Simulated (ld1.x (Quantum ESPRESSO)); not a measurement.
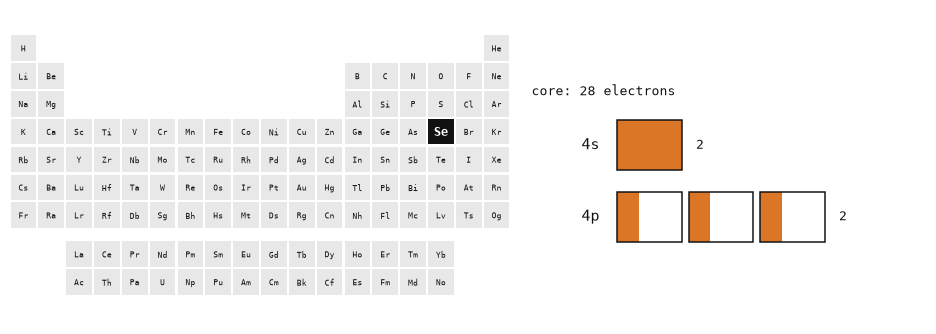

**Figure 1.** Left, the place of selenium in the periodic table; right, the valence shells of the reference configuration: a box for each of the 2l + 1 orbitals, shaded by the share of the shell that is filled, with the electron count at the right.

**Run report: Se, pseudopotential generation (part 1 of 2)**

System: selenium (Se, Z = 34), core [Ar] 3d10, reference valence 4s2 4p2 (an ion of charge +2), valence charge 6.
Method: TM potential, revPBE, scalar-relativistic, made with ld1.x (Quantum ESPRESSO) 7.5.

**Results in brief**

- outcome: generated, with a ghost state
- cutoffs needed: 45 Ry and 90 Ry (the cutoffs, on a coarse ladder, from which the occupation-weighted sum of valence levels, in a spherical-Bessel basis at the reference potential, stays within 10 and 1 mRy of its value at 400 Ry); ghost states and empty shells don't enter this sum
- ghost test: ghost state below the valence levels: d at -17042.5 eV (spherical-Bessel basis up to 400 Ry, 20 bohr box)
- largest excitation error: +6.6 meV (all-electron minus pseudo) for 4s2 4p1, out of 7 test configurations
- clearest signs, in the scattering phases, of states that the all-electron atom lacks: s near −0.6 Ry
- range over which the phases arctan(r u′/u) at the test radius agree within 0.05 rad (a looser test near the poles than one of phase shifts): s: up to about -1.4 Ry; p: up to about 1.2 Ry; d: between about -3.4 and 1.4 Ry
- hardware: 1 CPU thread, shared host
- wall time: 1.6 s

**Notes**

The potential has a bound ghost state, so it can't be used as it stands.

**Input**
```
 &input
   title='Se', zed=34., rel=1, dft='REVPBE', iswitch=3,
   config='[Ar] 3d10 4s2 4p2 4d-2',
   nld=3, rlderiv=1.60, eminld=-5.0, emaxld=5.0, deld=0.02
 /
 &inputp
   pseudotype=2, tm=.true., lloc=-1, rcloc=1.35,
   nlcc=.false.,
   file_pseudopw='Se.UPF', file_wfcaegen='ae.wfc', file_wfcncgen='nc.wfc', file_beta='beta', file_chi='chi'
 /
3
4S  1  0   2.00   0.00  1.30  1.30  0.0
4P  2  1   2.00   0.00  1.45  1.45  0.0
4D  3  2  -2.00   0.40  1.35  1.35  0.0
 &test
   configts(1)='4s2 4p2'
 /
```

**Input of the test run**
```
 &input
   title='Se', zed=34., rel=1, dft='REVPBE', iswitch=2,
   config='[Ar] 3d10 4s2 4p2 4d-2'
 /
 &test
   file_pseudo='Se.UPF', nconf=8,
   configts(1)='4s2 4p2',
   configts(2)='4s2 4p4',
   configts(3)='4s2 4p3',
   configts(4)='4s2 4p1',
   configts(5)='4s1 4p4',
   configts(6)='4s2 4p4.3',
   configts(7)='4s2 4p3.5',
   configts(8)='4s1 4p5'
 /
```

Run as:
```bash
ld1.x < Se.in > Se.out
```

**The program's output**
```
     Program LD1 v.7.5
     --------------------------- All-electron run ----------------------------

     Se
     scalar relativistic calculation

     atomic number is 34.00
     dft =REVPBE   lsd =0 sic =0 latt =0  beta=0.20 tr2=1.0E-14
     Exchange-correlation= REVPBE
                           (   1   4   4   4   0   0   0)
     mesh =1211 r(mesh) =  99.34906 a.u. xmin = -7.00 dx = 0.01250
     1 Ry =  13.60569312 eV, c = 137.03599908

     n l     nl                  e(Ry)          e(Ha)          e(eV)
     1 0     1S 1( 2.00)      -920.8696      -460.4348    -12529.0694
     2 0     2S 1( 2.00)      -119.8181       -59.9091     -1630.2084
     2 1     2P 1( 6.00)      -105.5745       -52.7872     -1436.4142
     3 0     3S 1( 2.00)       -17.3697        -8.6849      -236.3270
     3 1     3P 1( 6.00)       -12.9150        -6.4575      -175.7181
     3 2     3D 1(10.00)        -5.5682        -2.7841       -75.7595
     4 0     4S 1( 2.00)        -2.7610        -1.3805       -37.5659
     4 1     4P 1( 2.00)        -1.8675        -0.9337       -25.4082

     final scf error:  6.2E-15 reached in  23 iterations

     Etot =   -4857.982752 Ry,   -2428.991376 Ha,  -66096.222521 eV

     Ekin =    4957.394586 Ry,    2478.697293 Ha,   67448.789426 eV
     Encl =  -11658.895240 Ry,   -5829.447620 Ha, -158627.350794 eV
     Eh   =    2018.205472 Ry,    1009.102736 Ha,   27459.084305 eV
     Exc  =    -174.687569 Ry,     -87.343785 Ha,   -2376.745458 eV

     normalization and overlap integrals

     s(1S/1S) =  1.000000  <r> =   0.0441  <r2> =    0.0026  r(max) =   0.0287
     s(2S/2S) =  1.000000  <r> =   0.1959  <r2> =    0.0453  r(max) =   0.1651
     s(2P/2P) =  1.000000  <r> =   0.1711  <r2> =    0.0359  r(max) =   0.1318
     s(3S/3S) =  1.000000  <r> =   0.5738  <r2> =    0.3790  r(max) =   0.5021
     s(3P/3P) =  1.000000  <r> =   0.5892  <r2> =    0.4072  r(max) =   0.5021
     s(3D/3D) =  1.000000  <r> =   0.6283  <r2> =    0.4928  r(max) =   0.4544
     s(4S/4S) =  1.000000  <r> =   1.6927  <r2> =    3.2538  r(max) =   1.4713
     s(4P/4P) =  1.000000  <r> =   1.9884  <r2> =    4.5300  r(max) =   1.6882

     ------------------------ End of All-electron run ------------------------

     --------------------- Generating NC pseudopotential ---------------------

      Generating local potential from pseudized AE potential:
      Matching radius rcloc =   1.3500

      Local pseudo, rcloc= 1.348 Estimated cut-off energy=    12.84 Ry

      Wfc   4S  rcut= 1.315  Using Troullier-Martins method

      Wfc   4P  rcut= 1.453  Using Troullier-Martins method

      Wfc   4D  rcut= 1.348  Using Troullier-Martins method

     ------------------- End of pseudopotential generation -------------------

     --------------------------- All-electron run ----------------------------

     Se
     scalar relativistic calculation

     atomic number is 34.00
     dft =REVPBE   lsd =0 sic =0 latt =0  beta=0.20 tr2=1.0E-14
     Exchange-correlation= REVPBE
                           (   1   4   4   4   0   0   0)
     mesh =1211 r(mesh) =  99.34906 a.u. xmin = -7.00 dx = 0.01250
     1 Ry =  13.60569312 eV, c = 137.03599908

     n l     nl                  e(Ry)          e(Ha)          e(eV)
     1 0     1S 1( 2.00)      -920.8696      -460.4348    -12529.0694
     2 0     2S 1( 2.00)      -119.8181       -59.9091     -1630.2084
     2 1     2P 1( 6.00)      -105.5745       -52.7872     -1436.4142
     3 0     3S 1( 2.00)       -17.3697        -8.6849      -236.3270
     3 1     3P 1( 6.00)       -12.9150        -6.4575      -175.7181
     3 2     3D 1(10.00)        -5.5682        -2.7841       -75.7595
     4 0     4S 1( 2.00)        -2.7610        -1.3805       -37.5659
     4 1     4P 1( 2.00)        -1.8675        -0.9337       -25.4082

     final scf error:  6.2E-15 reached in  23 iterations

     Etot =   -4857.982752 Ry,   -2428.991376 Ha,  -66096.222521 eV

     Ekin =    4957.394586 Ry,    2478.697293 Ha,   67448.789426 eV
     Encl =  -11658.895240 Ry,   -5829.447620 Ha, -158627.350794 eV
     Eh   =    2018.205472 Ry,    1009.102736 Ha,   27459.084305 eV
     Exc  =    -174.687569 Ry,     -87.343785 Ha,   -2376.745458 eV

     normalization and overlap integrals

     s(1S/1S) =  1.000000  <r> =   0.0441  <r2> =    0.0026  r(max) =   0.0287
     s(2S/2S) =  1.000000  <r> =   0.1959  <r2> =    0.0453  r(max) =   0.1651
     s(2P/2P) =  1.000000  <r> =   0.1711  <r2> =    0.0359  r(max) =   0.1318
     s(3S/3S) =  1.000000  <r> =   0.5738  <r2> =    0.3790  r(max) =   0.5021
     s(3P/3P) =  1.000000  <r> =   0.5892  <r2> =    0.4072  r(max) =   0.5021
     s(3D/3D) =  1.000000  <r> =   0.6283  <r2> =    0.4928  r(max) =   0.4544
     s(4S/4S) =  1.000000  <r> =   1.6927  <r2> =    3.2538  r(max) =   1.4713
     s(4P/4P) =  1.000000  <r> =   1.9884  <r2> =    4.5300  r(max) =   1.6882

     ------------------------ End of All-electron run ------------------------

     Computing logarithmic derivative in   1.59585
     Computing logarithmic derivative in   1.59585
     Computing the partial wave expansion
     R is outside the sphere for l=    0 j= 0.00
     R is outside the sphere for l=    1 j= 0.00
     R is outside the sphere for l=    2 j= 0.00

     ---------------------- Testing the pseudopotential ----------------------

     Se
     scalar relativistic calculation

     atomic number is 34.00   valence charge is  6.00
     dft =REVPBE   lsd =0 sic =0 latt =0  beta=0.20 tr2=1.0E-14
     mesh =1211 r(mesh) =  99.34906 xmin = -7.00 dx = 0.01250

     n l     nl             e AE (Ry)        e PS (Ry)    De AE-PS (Ry)
     1 0     4S   1( 2.00)       -2.76105       -2.76105        0.00001
     2 1     4P   1( 2.00)       -1.86747       -1.86746       -0.00001

     eps = 6.3E-15  iter =  6

     Etot =   -4857.982752 Ry,   -2428.991376 Ha,  -66096.222521 eV
     Etotps =   -16.320628 Ry,      -8.160314 Ha,    -222.053461 eV

     Ekin =       4.726314 Ry,       2.363157 Ha,      64.304782 eV
     Encl =     -30.051974 Ry,     -15.025987 Ha,    -408.877932 eV
     Ehrt =       7.809070 Ry,       3.904535 Ha,     106.247805 eV
     Ecxc =      -2.647354 Ry,      -1.323677 Ha,     -36.019085 eV
     Epseu=       3.843315 Ry,       1.921658 Ha,      52.290971 eV

     ---------------------- End of pseudopotential test ----------------------
```

**Output of the test run (extracts)**
```
     ---------------------- Testing the pseudopotential ----------------------

     Se
     scalar relativistic calculation

     atomic number is 34.00   valence charge is  6.00
     dft =REVPBE   lsd =0 sic =0 latt =0  beta=0.20 tr2=1.0E-14
     mesh =1211 r(mesh) =  99.34906 xmin = -7.00 dx = 0.01250

     n l     nl             e AE (Ry)        e PS (Ry)    De AE-PS (Ry)
     1 0     4S   1( 2.00)       -2.76105       -2.76105        0.00001
     2 1     4P   1( 2.00)       -1.86747       -1.86746       -0.00001

     eps = 2.6E-15  iter =  6

     Etot =   -4857.982752 Ry,   -2428.991376 Ha,  -66096.222521 eV
     Etotps =   -16.320628 Ry,      -8.160314 Ha,    -222.053459 eV

     Ekin =       4.726314 Ry,       2.363157 Ha,      64.304782 eV
     Encl =     -30.051974 Ry,     -15.025987 Ha,    -408.877936 eV
     Ehrt =       7.809070 Ry,       3.904535 Ha,     106.247805 eV
     Ecxc =      -2.647354 Ry,      -1.323677 Ha,     -36.019085 eV
     Epseu=       3.843316 Ry,       1.921658 Ha,      52.290975 eV

     ---------------------- End of pseudopotential test ----------------------

     ---------------------- Testing the pseudopotential ----------------------

     Se
     scalar relativistic calculation

     atomic number is 34.00   valence charge is  6.00
     dft =REVPBE   lsd =0 sic =0 latt =0  beta=0.20 tr2=1.0E-14
     mesh =1211 r(mesh) =  99.34906 xmin = -7.00 dx = 0.01250

     n l     nl             e AE (Ry)        e PS (Ry)    De AE-PS (Ry)
     1 0     4S   1( 2.00)       -1.26621       -1.26720        0.00099
     2 1     4P   1( 4.00)       -0.47568       -0.47575        0.00007

     eps = 6.3E-15  iter = 47

     Etot =   -4860.269050 Ry,   -2430.134525 Ha,  -66127.329195 eV
     Etotps =   -18.607203 Ry,      -9.303601 Ha,    -253.163893 eV
     dEtot_ae =      -2.286298 Ry
     dEtot_ps =      -2.286575 Ry,   Delta E=       0.000276 Ry

     Ekin =       6.104755 Ry,       3.052377 Ha,      83.059423 eV
     Encl =     -40.012671 Ry,     -20.006335 Ha,    -544.400122 eV
     Ehrt =      15.280092 Ry,       7.640046 Ha,     207.896238 eV
     Ecxc =      -3.877855 Ry,      -1.938927 Ha,     -52.760900 eV
     Epseu=       3.898476 Ry,       1.949238 Ha,      53.041469 eV

     ---------------------- End of pseudopotential test ----------------------

     ---------------------- Testing the pseudopotential ----------------------

     Se
     scalar relativistic calculation

     atomic number is 34.00   valence charge is  6.00
     dft =REVPBE   lsd =0 sic =0 latt =0  beta=0.20 tr2=1.0E-14
     mesh =1211 r(mesh) =  99.34906 xmin = -7.00 dx = 0.01250

     n l     nl             e AE (Ry)        e PS (Ry)    De AE-PS (Ry)
     1 0     4S   1( 2.00)       -1.96981       -1.97021        0.00039
     2 1     4P   1( 3.00)       -1.12932       -1.12921       -0.00011

     eps = 2.9E-15  iter = 23

     Etot =   -4859.474865 Ry,   -2429.737433 Ha,  -66116.523753 eV
     Etotps =   -17.812941 Ry,      -8.906471 Ha,    -242.357414 eV
     dEtot_ae =      -1.492113 Ry
     dEtot_ps =      -1.492313 Ry,   Delta E=       0.000200 Ry

     Ekin =       5.585870 Ry,       2.792935 Ha,      75.999635 eV
     Encl =     -35.412916 Ry,     -17.706458 Ha,    -481.817271 eV
     Ehrt =      11.423222 Ry,       5.711611 Ha,     155.420851 eV
     Ecxc =      -3.302947 Ry,      -1.651474 Ha,     -44.938888 eV
     Epseu=       3.893830 Ry,       1.946915 Ha,      52.978258 eV

     ---------------------- End of pseudopotential test ----------------------

     ---------------------- Testing the pseudopotential ----------------------

     Se
     scalar relativistic calculation

     atomic number is 34.00   valence charge is  6.00
     dft =REVPBE   lsd =0 sic =0 latt =0  beta=0.20 tr2=1.0E-14
     mesh =1211 r(mesh) =  99.34906 xmin = -7.00 dx = 0.01250

     n l     nl             e AE (Ry)        e PS (Ry)    De AE-PS (Ry)
     1 0     4S   1( 2.00)       -3.61768       -3.61642       -0.00126
     2 1     4P   1( 1.00)       -2.66975       -2.66777       -0.00197

     eps = 8.7E-15  iter = 21

     Etot =   -4855.719162 Ry,   -2427.859581 Ha,  -66065.424813 eV
     Etotps =   -14.057523 Ry,      -7.028761 Ha,    -191.262340 eV
     dEtot_ae =       2.263590 Ry
     dEtot_ps =       2.263106 Ry,   Delta E=       0.000484 Ry

     Ekin =       3.509578 Ry,       1.754789 Ha,      47.750236 eV
     Encl =     -24.157207 Ry,     -12.078603 Ha,    -328.675540 eV
     Ehrt =       4.701394 Ry,       2.350697 Ha,      63.965721 eV
     Ecxc =      -1.951456 Ry,      -0.975728 Ha,     -26.550914 eV
     Epseu=       3.840169 Ry,       1.920084 Ha,      52.248158 eV

     ---------------------- End of pseudopotential test ----------------------

     ---------------------- Testing the pseudopotential ----------------------

     Se
     scalar relativistic calculation

     atomic number is 34.00   valence charge is  6.00
     dft =REVPBE   lsd =0 sic =0 latt =0  beta=0.20 tr2=1.0E-14
     mesh =1211 r(mesh) =  99.34906 xmin = -7.00 dx = 0.01250

     n l     nl             e AE (Ry)        e PS (Ry)    De AE-PS (Ry)
     1 0     4S   1( 1.00)       -2.03217       -2.03111       -0.00107
     2 1     4P   1( 4.00)       -1.17987       -1.17910       -0.00077

     eps = 8.7E-15  iter = 24

     Etot =   -4858.628446 Ry,   -2429.314223 Ha,  -66105.007636 eV
     Etotps =   -16.966374 Ry,      -8.483187 Ha,    -230.839284 eV
     dEtot_ae =      -0.645694 Ry
     dEtot_ps =      -0.645746 Ry,   Delta E=       0.000052 Ry

     Ekin =       6.102599 Ry,       3.051300 Ha,      83.030089 eV
     Encl =     -34.509075 Ry,     -17.254538 Ha,    -469.519887 eV
     Ehrt =      11.135677 Ry,       5.567839 Ha,     151.508610 eV
     Ecxc =      -3.222478 Ry,      -1.611239 Ha,     -43.844047 eV
     Epseu=       3.526902 Ry,       1.763451 Ha,      47.985951 eV

     ---------------------- End of pseudopotential test ----------------------
```

(Continued in part 2.)
